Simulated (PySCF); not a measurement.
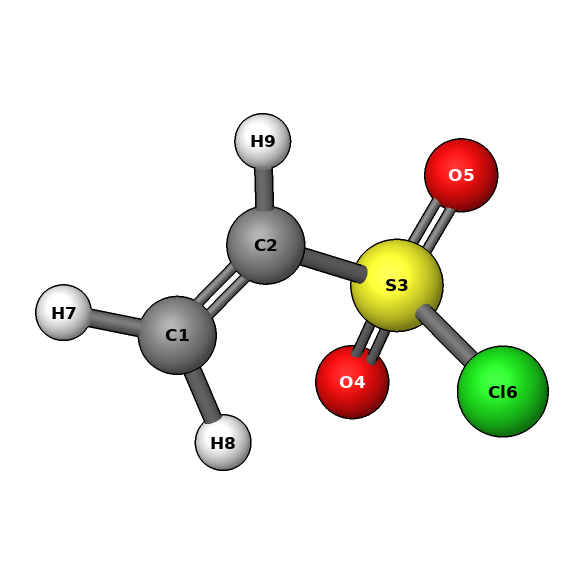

The questions are on isotropic NMR shieldings of the H atoms. Geometry: a distorted geometry made from a computed GFN2-xTB structure, not a minimum. Properties computed with GIAO PBE0/pcSseg-1 NMR shielding, non-relativistic, gas phase (PySCF 2.14.0).

Give the isotropic NMR shieldings of the H atoms atom by atom.

| atom | σ (ppm) |
| --- | --- |
| H7 | 21.93 |
| H8 | 20.25 |
| H9 | 23.16 |

Timing: the PBE0/pcSseg-1 NMR shielding run behind this (9 atoms in its input) took 12 s of wall time on one thread of Arm Neoverse V1, with a peak memory of 0.62 GiB. The host was shared, so the time is rough.
